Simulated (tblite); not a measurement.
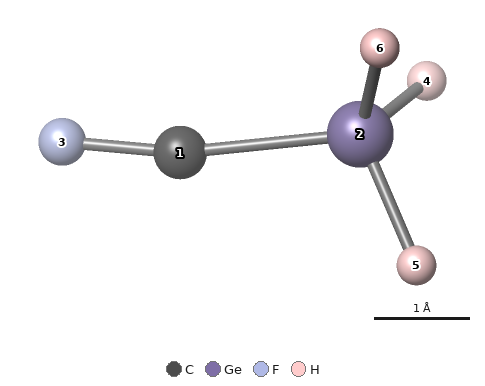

Fig. 1: The input geometry (ball-and-stick view, seen at a tilt; atoms are numbered from 1 in the order of the input). Sticks mark near contacts. Bond lengths as drawn: C–F 1.28 Å, C–Ge 1.94 Å and Ge–H 1.48 to 1.53 Å.

**Geometry relaxation, with input and output: CH3FGe**

System: CH3FGe, SMILES F[C][GeH3].
Method: GFN2-xTB geometry optimisation, gas phase (tblite 0.8.0).

**Input**
```
{"job": {"kind": "relax", "xc": "GFN2-xTB", "basis": "xTB"}, "charge": 0, "multiplicity": 1}
C     -0.265123    -2.012842     1.023269
Ge    -0.666170    -0.441872    -0.040958
F      0.062344    -2.888415     1.899592
H     -1.674833     0.425668     0.694922
H     -1.293111    -0.886338    -1.366732
H      0.569406     0.330339    -0.290146
```

The first line tells a small driver script what to run in tblite; the rest is the geometry in Å.

Machine: 1 CPU thread, shared host.

Launch command:
```bash
OMP_NUM_THREADS=1 python <driver script> task.json out
```

**The program's output**
```
step      E/eV     max force
  0    -275.68694    3.160
  1    -275.76064    1.513
  2    -275.78727    0.852
  3    -275.81728    0.828
  4    -275.83489    0.831
  5    -275.94409    2.462
  6    -275.99549    5.097
  7    -276.04998    4.018
  8    -276.14333    3.385
  9    -276.37343    1.497
 10    -276.46251    1.049
 11    -276.55619    0.538
 12    -276.58301    0.444
 13    -276.60599    0.603
 14    -276.63631    0.667
 15    -276.67475    0.830
 16    -276.70552    0.700
 17    -276.71637    0.330
 18    -276.72035    0.239
 19    -276.72666    0.321
 20    -276.73335    0.427
 21    -276.74374    0.450
 22    -276.75185    0.323
 23    -276.75620    0.202
 24    -276.75779    0.111
 25    -276.75823    0.068
 26    -276.75842    0.059
 27    -276.75859    0.047
 28    -276.75882    0.065
 29    -276.75915    0.095
 30    -276.75967    0.110
 31    -276.76023    0.084
 32    -276.76060    0.058
 33    -276.76085    0.055
 34    -276.76111    0.073
 35    -276.76154    0.114
 36    -276.76241    0.153
 37    -276.76374    0.161
 38    -276.76505    0.149
 39    -276.76600    0.073
 40    -276.76630    0.066
 41    -276.76636    0.051
 42    -276.76643    0.023
 43    -276.76647    0.020
 44    -276.76651    0.021
 45    -276.76658    0.031
 46    -276.76673    0.051
 47    -276.76698    0.061
 48    -276.76725    0.049
 49    -276.76737    0.032
 50    -276.76740    0.009
 51    -276.76742    0.016
 52    -276.76743    0.007
```

**Trajectory as extended XYZ (Å, eV, eV/Å), 17 of the 27 frames kept, from step=0 to step=52**
```
6
Properties=species:S:1:pos:R:3:forces:R:3 step=0 energy=-275.68694
C    -0.2651   -2.0128    1.0233   -0.8270   1.9740  -2.3250
Ge   -0.6662   -0.4419   -0.0410   -0.3030  -1.1360   0.8330
F     0.0623   -2.8884    1.8996    0.4340  -0.8010   1.1940
H    -1.6748    0.4257    0.6949    0.1590  -0.1550  -0.1020
H    -1.2931   -0.8863   -1.3667    0.2430   0.0080   0.4570
H     0.5694    0.3303   -0.2901    0.2950   0.1100  -0.0570
6
Properties=species:S:1:pos:R:3:forces:R:3 step=4 energy=-275.83489
C    -0.2838   -2.0028    0.9562   -0.1480  -0.1620  -0.8010
Ge   -0.6805   -0.4783   -0.0050    0.1760   0.4250  -0.0330
F     0.0565   -2.8395    1.8913    0.1340  -0.0240   0.5460
H    -1.6635    0.4120    0.6899   -0.0640   0.0400   0.0700
H    -1.2713   -0.8893   -1.3235    0.0560  -0.0970   0.1360
H     0.5752    0.3244   -0.2889   -0.1530  -0.1820   0.0820
6
Properties=species:S:1:pos:R:3:forces:R:3 step=6 energy=-275.99549
C    -0.3325   -2.1025    0.7005    1.5920  -4.5530   1.6470
Ge   -0.6883   -0.4807    0.0785    0.5710   2.8190  -0.2710
F     0.0320   -2.6132    1.8826   -0.4720   0.9360  -0.5520
H    -1.6400    0.3755    0.6880   -0.9030   1.1670   0.7000
H    -1.1930   -0.9173   -1.1623   -0.7980  -0.2990  -1.6870
H     0.5544    0.2647   -0.2672    0.0100  -0.0700   0.1620
6
Properties=species:S:1:pos:R:3:forces:R:3 step=10 energy=-276.46251
C    -0.3112   -2.2238    0.6451    0.4620  -0.8610  -0.3810
Ge   -0.6556   -0.4215    0.1107   -0.7930  -0.4450  -0.3850
F     0.0102   -2.5626    1.8486    0.0020   0.0460   0.8530
H    -1.6791    0.4189    0.7474   -0.0480   0.3800   0.2160
H    -1.2004   -0.9356   -1.1764   -0.2470   0.4250  -0.2610
H     0.5687    0.2511   -0.2555    0.6250   0.4550  -0.0410
6
Properties=species:S:1:pos:R:3:forces:R:3 step=12 energy=-276.58301
C    -0.2708   -2.2891    0.6358    0.3420  -0.0850  -0.1050
Ge   -0.6856   -0.4393    0.0920    0.0060  -0.2090  -0.0870
F     0.0016   -2.5707    1.8762   -0.1300   0.1560   0.2610
H    -1.6941    0.4580    0.7840    0.3550  -0.0780  -0.1020
H    -1.2274   -0.9099   -1.2145   -0.2000   0.3490  -0.1680
H     0.6089    0.2774   -0.2536   -0.3730  -0.1330   0.2000
6
Properties=species:S:1:pos:R:3:forces:R:3 step=16 energy=-276.70552
C    -0.1364   -2.3302    0.6423    0.1650   0.0380   0.4700
Ge   -0.7197   -0.5318    0.0534    0.0690   0.1370   0.0340
F    -0.0472   -2.5433    1.9408   -0.1820   0.2690  -0.6200
H    -1.5981    0.4535    0.7796    0.0130  -0.1780   0.0760
H    -1.3085   -0.7823   -1.2951    0.0150   0.0060   0.0420
H     0.5423    0.2606   -0.2010   -0.0800  -0.2710  -0.0030
6
Properties=species:S:1:pos:R:3:forces:R:3 step=20 energy=-276.73335
C    -0.0921   -2.3251    0.6308    0.0080   0.3040  -0.2990
Ge   -0.7266   -0.5411    0.0515    0.0030  -0.0310  -0.0130
F    -0.0837   -2.4863    1.9172   -0.0410  -0.1060   0.3710
H    -1.5861    0.4259    0.8047   -0.0470  -0.1090   0.1160
H    -1.3156   -0.7602   -1.2906   -0.0580   0.0070  -0.1130
H     0.5366    0.2133   -0.1936    0.1350  -0.0640  -0.0620
6
Properties=species:S:1:pos:R:3:forces:R:3 step=22 energy=-276.75185
C    -0.0260   -2.2839    0.6347   -0.0470   0.1730  -0.2010
Ge   -0.7450   -0.5555    0.0298    0.1240   0.1590   0.0790
F    -0.1319   -2.4504    1.9207   -0.0030  -0.1340   0.2940
H    -1.5851    0.3862    0.8497    0.0250  -0.1390  -0.0270
H    -1.3381   -0.7305   -1.3157   -0.0470   0.0000  -0.1010
H     0.5586    0.1607   -0.1993   -0.0510  -0.0590  -0.0440
6
Properties=species:S:1:pos:R:3:forces:R:3 step=26 energy=-276.75842
C    -0.0282   -2.2587    0.6396    0.0220  -0.0280   0.0460
Ge   -0.7389   -0.5394    0.0295    0.0110   0.0030  -0.0120
F    -0.1361   -2.4619    1.9284   -0.0270  -0.0020  -0.0310
H    -1.5940    0.3706    0.8536   -0.0080  -0.0070   0.0020
H    -1.3369   -0.7376   -1.3193    0.0070   0.0140   0.0320
H     0.5666    0.1535   -0.2119   -0.0050   0.0200  -0.0360
6
Properties=species:S:1:pos:R:3:forces:R:3 step=30 energy=-276.75967
C    -0.0121   -2.2592    0.6477   -0.0220   0.0560  -0.0450
Ge   -0.7312   -0.5363    0.0282    0.0220  -0.0840   0.0670
F    -0.1545   -2.4679    1.9305   -0.0290  -0.0030   0.0160
H    -1.5965    0.3599    0.8584    0.0230  -0.0070  -0.0030
H    -1.3394   -0.7283   -1.3136   -0.0160  -0.0200  -0.0180
H     0.5662    0.1583   -0.2312    0.0220   0.0580  -0.0180
6
Properties=species:S:1:pos:R:3:forces:R:3 step=32 energy=-276.76060
C    -0.0039   -2.2585    0.6545   -0.0050   0.0240  -0.0340
Ge   -0.7216   -0.5382    0.0321    0.0220  -0.0170   0.0130
F    -0.1700   -2.4758    1.9331   -0.0290   0.0040   0.0010
H    -1.5966    0.3515    0.8575    0.0300   0.0070   0.0240
H    -1.3404   -0.7240   -1.3065   -0.0130  -0.0540  -0.0180
H     0.5649    0.1714   -0.2507   -0.0040   0.0350   0.0140
6
Properties=species:S:1:pos:R:3:forces:R:3 step=36 energy=-276.76241
C    -0.0072   -2.2588    0.6509    0.0340  -0.0470   0.0990
Ge   -0.7026   -0.5331    0.0392   -0.0570   0.0960  -0.1050
F    -0.1937   -2.4832    1.9279   -0.0120  -0.0110  -0.0660
H    -1.5898    0.3481    0.8643    0.0490  -0.0120   0.0100
H    -1.3377   -0.7505   -1.2929    0.0150  -0.0230   0.0390
H     0.5634    0.2041   -0.2694   -0.0300  -0.0040   0.0210
6
Properties=species:S:1:pos:R:3:forces:R:3 step=40 energy=-276.76630
C     0.0310   -2.2480    0.6667    0.0010   0.0000   0.0540
Ge   -0.6672   -0.5197    0.0308    0.0000   0.0000   0.0340
F    -0.2815   -2.5031    1.9132    0.0070   0.0050  -0.0650
H    -1.5537    0.3190    0.8950   -0.0010   0.0100  -0.0090
H    -1.3456   -0.7915   -1.2662   -0.0060  -0.0050  -0.0100
H     0.5497    0.2697   -0.3196   -0.0010  -0.0100  -0.0040
6
Properties=species:S:1:pos:R:3:forces:R:3 step=42 energy=-276.76643
C     0.0363   -2.2456    0.6703    0.0120   0.0090  -0.0070
Ge   -0.6653   -0.5194    0.0311    0.0090  -0.0060   0.0200
F    -0.2884   -2.5046    1.9113   -0.0050  -0.0060  -0.0080
H    -1.5522    0.3158    0.8969   -0.0070   0.0200  -0.0030
H    -1.3469   -0.7914   -1.2648   -0.0040  -0.0090  -0.0030
H     0.5490    0.2718   -0.3248   -0.0040  -0.0090   0.0010
6
Properties=species:S:1:pos:R:3:forces:R:3 step=46 energy=-276.76673
C     0.0472   -2.2397    0.6736    0.0140   0.0080  -0.0140
Ge   -0.6567   -0.5153    0.0369   -0.0380   0.0080  -0.0330
F    -0.3075   -2.5141    1.9024   -0.0030  -0.0250   0.0220
H    -1.5501    0.3185    0.8999    0.0080   0.0070  -0.0140
H    -1.3465   -0.8053   -1.2549    0.0150   0.0030   0.0360
H     0.5462    0.2823   -0.3380    0.0040  -0.0010   0.0030
6
Properties=species:S:1:pos:R:3:forces:R:3 step=48 energy=-276.76725
C     0.0637   -2.2268    0.6801    0.0060   0.0040  -0.0070
Ge   -0.6501   -0.5072    0.0468   -0.0400   0.0100  -0.0260
F    -0.3283   -2.5393    1.8882    0.0010  -0.0190   0.0200
H    -1.5509    0.3355    0.8948    0.0130  -0.0070  -0.0160
H    -1.3426   -0.8291   -1.2361    0.0060   0.0050   0.0260
H     0.5407    0.2935   -0.3538    0.0140   0.0080   0.0030
6
Properties=species:S:1:pos:R:3:forces:R:3 step=52 energy=-276.76743
C     0.0614   -2.2249    0.6796    0.0020   0.0000  -0.0020
Ge   -0.6566   -0.5070    0.0471    0.0060   0.0000   0.0030
F    -0.3180   -2.5445    1.8900   -0.0010   0.0010   0.0000
H    -1.5546    0.3439    0.8877   -0.0030   0.0000  -0.0030
H    -1.3416   -0.8282   -1.2374   -0.0070  -0.0010  -0.0010
H     0.5420    0.2873   -0.3471    0.0030   0.0000   0.0030
```

**Results in brief**

- outcome: converged
- total energy: −276.7674 eV
- wall time: 0.69 s
- peak memory: 0.18 GiB

Hardware: one thread of Arm Neoverse N1. The machine was shared with other jobs.
